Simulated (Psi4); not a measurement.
**triplet C2HF3 at U-wB97M-V/def2-SVPD**

We compute a single-point energy of triplet C2HF3. The job is set up through a QCSchema input.

The calculation is run with Psi4 1.11.

1 further run of the same task is left out (set aside as unsound or not needed).

## (1) The structure to begin with

C2HF3: 6 atoms, total charge 0, spin state triplet. SMILES of the parent species: `FC=C(F)F`. The coordinates come from a PBE0-D4/def2-TZVP relaxation. That shape belongs to the parent species and isn't relaxed for this state.

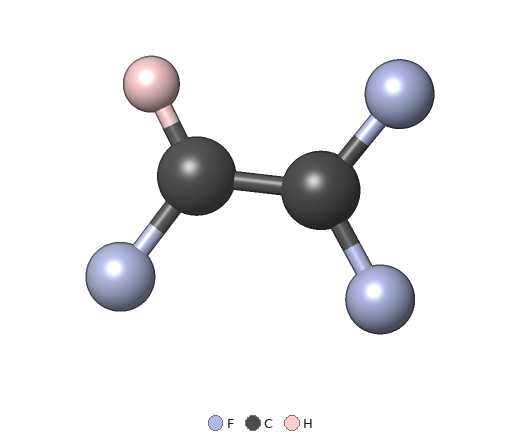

The structure, seen from a chosen angle (fluorine light blue, carbon dark grey, hydrogen pink).

## (2) A single-point energy at U-wB97M-V/def2-SVPD

input.json

```json
{
 "schema_name": "qcschema_input",
 "schema_version": 1,
 "molecule": {
  "schema_name": "qcschema_molecule",
  "schema_version": 2,
  "symbols": ["F", "C", "C", "F", "F", "H"],
  "geometry": [-1.67429735, -1.46567158, 2.4791317, -0.66764024, 0.34317426, 1.04615238, 0.64760914, -0.22922378, -0.99512978, 1.09188375, -2.52108362, -1.80525537, 1.67335248, 1.48721446, -2.46250211, -0.99135032, 2.26464779, 1.6504868],
  "molecular_charge": 0,
  "molecular_multiplicity": 3,
  "fix_symmetry": "c1"
 },
 "driver": "energy",
 "model": {
  "method": "wb97m-v",
  "basis": "def2-SVPD"
 },
 "keywords": {
  "reference": "uks",
  "puream": true,
  "e_convergence": 1e-09,
  "d_convergence": 1e-08,
  "scf_type": "pk",
  "dft_radial_points": 99,
  "dft_spherical_points": 590,
  "maxiter": 100
 }
}
```

Run with:

```sh
$ psi4 --qcschema input.json -n 1 --memory 1600MB
```

stdout:

```text
[...]
  Running in c1 symmetry.
[...]
  Nuclear repulsion =  173.973934946271527
[...]
  Multiplicity = 3
[...]
  Nalpha       = 21
  Nbeta        = 19
[...]
    Number of basis functions: 117
[...]
   @UKS iter   1:  -375.70233375564464   -1.16513e-01   2.77190e-03 DIIS/ADIIS
[...]
   @UKS iter  14:  -375.74989592176843   -5.05906e-12   5.37220e-09 DIIS
[...]
   @S^2 Observed:                2.005194973E+00
[...]
    Orbital Energies [Eh]
    ---------------------
    Alpha Occupied:
       1A    -24.982080     2A    -24.977670     3A    -24.977238
       4A    -10.511407     5A    -10.467433     6A     -1.431251
       7A     -1.388114     8A     -1.369522     9A     -0.948042
      10A     -0.783399    11A     -0.727815    12A     -0.718298
      13A     -0.686489    14A     -0.652514    15A     -0.627146
      16A     -0.595348    17A     -0.595043    18A     -0.562220
      19A     -0.531392    20A     -0.427983    21A     -0.194356
    Alpha Virtual:
      22A      0.051659    23A      0.078947    24A      0.108626
      25A      0.142307    26A      0.142549    27A      0.159642
[...]
  @UKS Final Energy:  -375.74989592176843
   => Energetics <=
    Nuclear Repulsion Energy =            173.9739349462715268
    One-Electron Energy =                -864.6320053960702126
    Two-Electron Energy =                 345.7714705042928358
    DFT Exchange-Correlation Energy =     -31.0273636312070771
    Empirical Dispersion Energy =           0.0000000000000000
    VV10 Nonlocal Energy =                  0.1640676549445982
    Total Energy =                       -375.7498959217684273
[...]
 Multipole Moments:
 ------------------------------------------------------------------------------------
     Multipole            Electronic (a.u.)      Nuclear  (a.u.)        Total (a.u.)
 ------------------------------------------------------------------------------------
 L = 1.  Multiply by 2.5417464519 to convert [e a0] to [Debye]
 Dipole X            :          0.6997260           -0.7984015           -0.0986755
 Dipole Y            :         -1.4171587            1.8358430            0.4186843
 Dipole Z            :         -1.1497987            1.3244476            0.1746489
 Magnitude           :                                                    0.4642582
[...]
```

The result, in JSON:

```text
{
 "driver": "energy",
 "model": {
  "method": "wb97m-v",
  "basis": "def2-SVPD"
 },
 "success": true,
 "return_result": -375.7498959217684,
 "properties": {
  "calcinfo_nbasis": 117,
  "calcinfo_nmo": 117,
  "calcinfo_nalpha": 21,
  "calcinfo_nbeta": 19,
  "calcinfo_natom": 6,
  "nuclear_repulsion_energy": 173.97393494627153,
  "return_energy": -375.7498959217684,
  "scf_one_electron_energy": -864.6320053960702,
  "scf_two_electron_energy": 345.77147050429284,
  "scf_vv10_energy": 0.16406765494459816,
  "scf_xc_energy": -31.027363631207077,
  "scf_dipole_moment": [-0.09867551143102615, 0.4186843333069521, 0.17464894480122606],
  "scf_total_energy": -375.7498959217684,
  "scf_iterations": 14
 }
}
```

Wall time 3.1 min (1 thread of Intel Xeon at 2.70GHz, shared host); peak memory 0.88 GiB.

## (3) Outcome

At U-wB97M-V/def2-SVPD:

| quantity | value |
| --- | --- |
| total energy | -375.74990 Eh |
| dipole moment | 1.18 D |
| HOMO energy (highest over α and β) | -5.29 eV |
| LUMO energy (lowest over α and β) | -2.03 eV |
| ⟨S²⟩ | 2.005 |
